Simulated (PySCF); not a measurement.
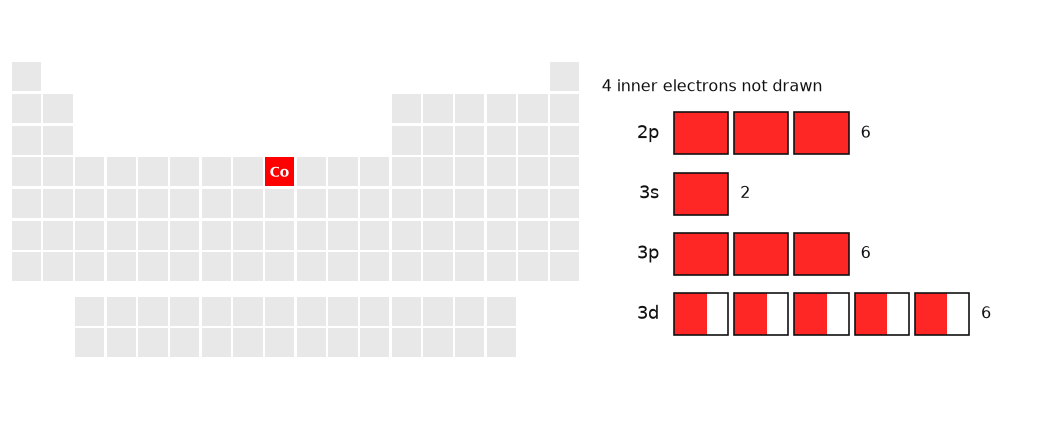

Figure 1. Left, the place of cobalt in the periodic table; right, the outer shells of the nominal configuration: a box for each of the 2l + 1 orbitals, shaded by the share of the shell that is filled, with the electron count at the right.

## Atomic calculation, with input and output: Co³⁺

System: Co³⁺, configuration 1s2 2s2 2p6 3s2 3p6 3d6, multiplicity 5.
Method: unrestricted r2SCAN, aug-cc-pwCVTZ-DK, spin-free X2C-1e, Gaussian nucleus (PySCF).

The input:
```python
from pyscf import gto, scf, dft, mp, cc
import basis_set_exchange as bse
mol = gto.M(atom="Co 0 0 0", charge=3, spin=4, symmetry="D2h",
            basis=gto.basis.parse(bse.get_basis("aug-cc-pwCVTZ-DK", elements=["Co"], fmt="nwchem")),
            nucmod="G")
mf = dft.UKS(mol, xc="R2SCAN").sfx2c1e()
mf.irrep_nelec = {'Ag': (5, 3), 'B1g': (1, 1), 'B2g': (1, 0), 'B3g': (1, 0), 'B1u': (2, 2), 'B2u': (2, 2), 'B3u': (2, 2)}
mf.kernel()
```

The script is an equivalent of what the driver set up; the driver started from orbitals of its own, so the log can be shorter than this script's would be, and it computed the properties (radii, ⟨L²⟩, response) afterwards. It held the occupations shell by shell, which the script's counts by irreducible representation don't always enforce.

Output (extracts):
```
damping factor = 0
level_shift factor = 0
DIIS = <class 'pyscf.scf.diis.CDIIS'>
diis_start_cycle = 1
diis_space = 10
diis_damp = 0
SCF conv_tol = 1e-09
SCF conv_tol_grad = None
number electrons alpha = 14  beta = 10
XC functionals = R2SCAN
    J. W. Furness, A. D. Kaplan, J. Ning, J. P. Perdew, and J. Sun.,  J. Phys. Chem. Lett. 11, 8208-8215 (2020)
    J. W. Furness, A. D. Kaplan, J. Ning, J. P. Perdew, and J. Sun.,  J. Phys. Chem. Lett. 11, 9248-9248 (2020)
    J. W. Furness, A. D. Kaplan, J. Ning, J. P. Perdew, and J. Sun.,  J. Phys. Chem. Lett. 11, 8208-8215 (2020)
    J. W. Furness, A. D. Kaplan, J. Ning, J. P. Perdew, and J. Sun.,  J. Phys. Chem. Lett. 11, 9248-9248 (2020)
cycle= 1 E= -1391.05038446087  delta_E= -0.0098  |g|= 0.0277  |ddm|= 0.302
cycle= 2 E= -1391.05042704262  delta_E= -4.26e-05  |g|= 0.0238  |ddm|= 0.0412
cycle= 3 E= -1391.05049600952  delta_E= -6.9e-05  |g|= 0.00372  |ddm|= 0.022
cycle= 4 E= -1391.05049730847  delta_E= -1.3e-06  |g|= 0.000225  |ddm|= 0.00269
cycle= 5 E= -1391.05049732114  delta_E= -1.27e-08  |g|= 1.83e-05  |ddm|= 0.000348
cycle= 6 E= -1391.05049732125  delta_E= -1.05e-10  |g|= 1.68e-06  |ddm|= 3.52e-05
converged SCF energy = -1391.05049732125  <S^2> = 6.0014454  2S+1 = 5.0005781
```

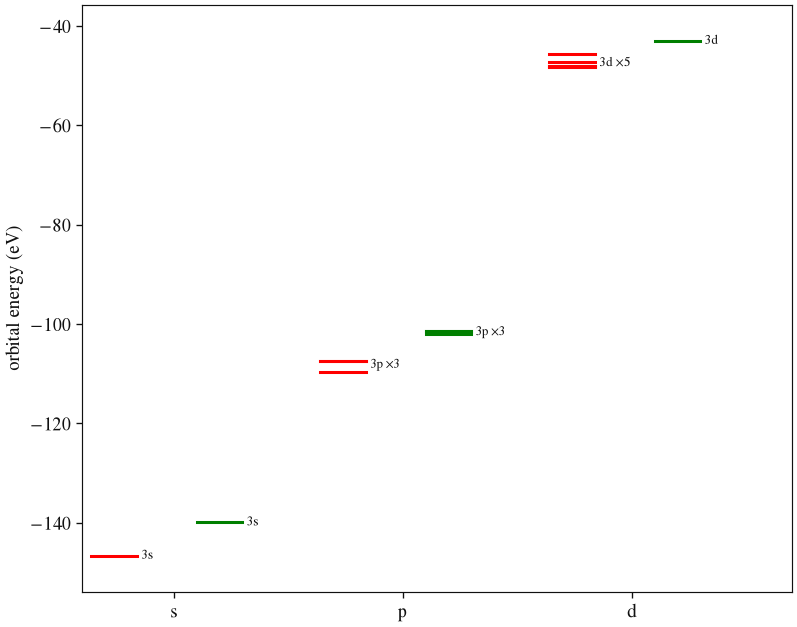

Figure 2. Orbital energies of the mean field, from the top down to −146.6 eV, by angular momentum, α spin at the left of each column and β at the right; ×n counts the orbitals under one label. The highest filled orbital is 3d β at −43.0 eV, the lowest empty one d β at −41.5 eV.

Results in brief:

- outcome: converged
- total energy: −1391.0505 hartree
- ⟨S²⟩: 6.001
- ⟨L²⟩: 6.01
- SCF iterations: 6
- hardware: 1 CPU thread, shared host
- CPU time: 13 s (integrals apart)
